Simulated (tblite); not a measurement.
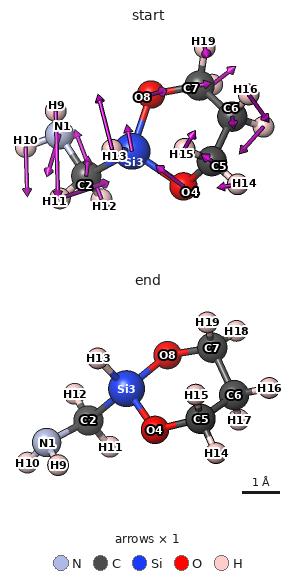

The structure of C4H11NO2Si before (top) and after (bottom) a relaxation, at one scale. The purple arrows give the displacements, at their true length.

Style: ball-and-stick. Shown at a tilt.

Theory: tblite, GFN2-xTB geometry optimisation, gas phase. 

Q: Describe what moved and what it gained.

A: Over 257 geometry steps the energy falls by 114.9 kJ/mol. The atom that moves furthest after the best rigid fit is H9 (2.59 Å). Largest moves by element: H 2.59 Å, N 1.51 Å, O 1.15 Å, Si 0.79 Å, C 0.65 Å. Near-neighbour distances that change, for instance: Si3–O4 1.720 → 1.638 Å, Si3–O8 1.688 → 1.635 Å, C2–Si3 1.835 → 1.886 Å, C6–C7 1.479 → 1.525 Å. Among the angles between lasting bonds that change: Si3–O4–C5 103.2° → 119.3°, C6–C7–O8 119.7° → 111.9°, C5–C6–C7 118.0° → 110.8°. Among other motions, torsion angles change about C2–Si3 by about 145°, C7–O8 by about 70°, C6–C7 by about 70°. The run took 3.3 s on 1 thread of Arm Neoverse N1, with other jobs on the host.
